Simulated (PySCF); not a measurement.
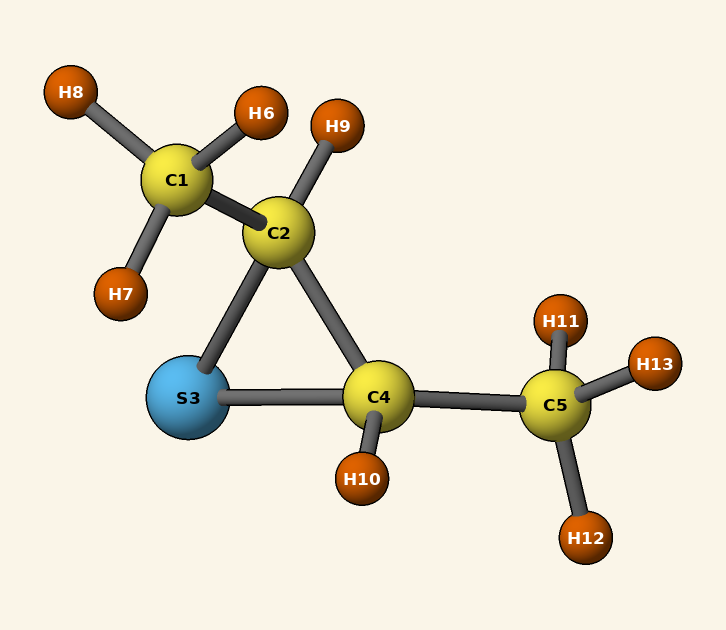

The questions are on isotropic NMR shieldings of the C atoms. The geometry was computed by an optimisation with PBE0-D3(BJ)/def2-TZVP. No frequency run is at hand to confirm it as a minimum. Method: GIAO WP04/pcSseg-2 NMR shielding, non-relativistic, IEF-PCM chloroform (PySCF 2.14.0).

List the isotropic NMR shieldings of the C atoms.

| atom | σ (ppm) |
| --- | --- |
| C1 | 149.5 |
| C2 | 127.7 |
| C4 | 127.6 |
| C5 | 149.5 |

The WP04/pcSseg-2 NMR shielding run behind this (13 atoms in its input) took 34 s (wall time) on one thread of Arm Neoverse V1, with a peak memory of 1.2 GiB. The host was shared, so the time is rough.
